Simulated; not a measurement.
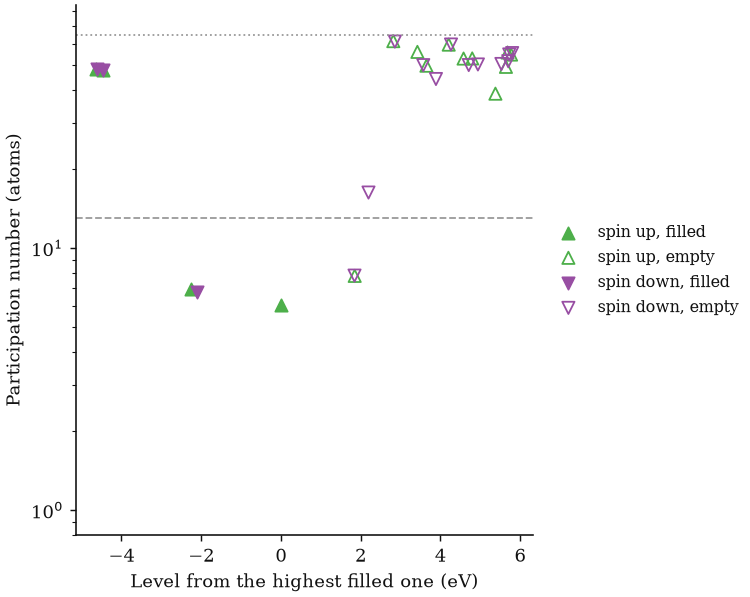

Levels near the gap of a 65-atom cell against the number of atoms over which each spreads (dotted: all atoms; dashed: a fifth of them). Host BN.

System: B33N32 (defect cell), 65 atoms in the cell; a = 7.21 Å, b = 7.21 Å, c = 7.21 Å, α = 90.00°, β = 90.00°, γ = 90.00°.

Level of theory: DFT, HSE06, PAW, plane waves, one k point, (0.25, 0.25, 0.25), Fermi-Dirac smearing of 0.01 eV.

> Which of these levels are localised (under the dashed line)?

5 of the 30 levels shown spread over less than a fifth of the cell: −2.25 eV (spin up, filled, over about 7 atoms, mostly B), −2.11 eV (spin down, filled, over about 7 atoms, mostly B), 0.00 eV (spin up, filled, over about 6 atoms, mostly B), 1.85 eV (spin down, empty, over about 8 atoms, mostly B) and 1.85 eV (spin up, empty, over about 8 atoms, mostly B).

> What is the spin state?

The cell's moment is 1.0 μB.

One k point in a finite cell, so levels carry errors of tenths of an eV.

Cost: a run of the HSE06 single point behind this (65 atoms in its input) needed 21 s of wall time on one NVIDIA H100 GPU, with 2 threads of AMD EPYC 7R13. The host was shared, so the time is rough. The program was a development build.
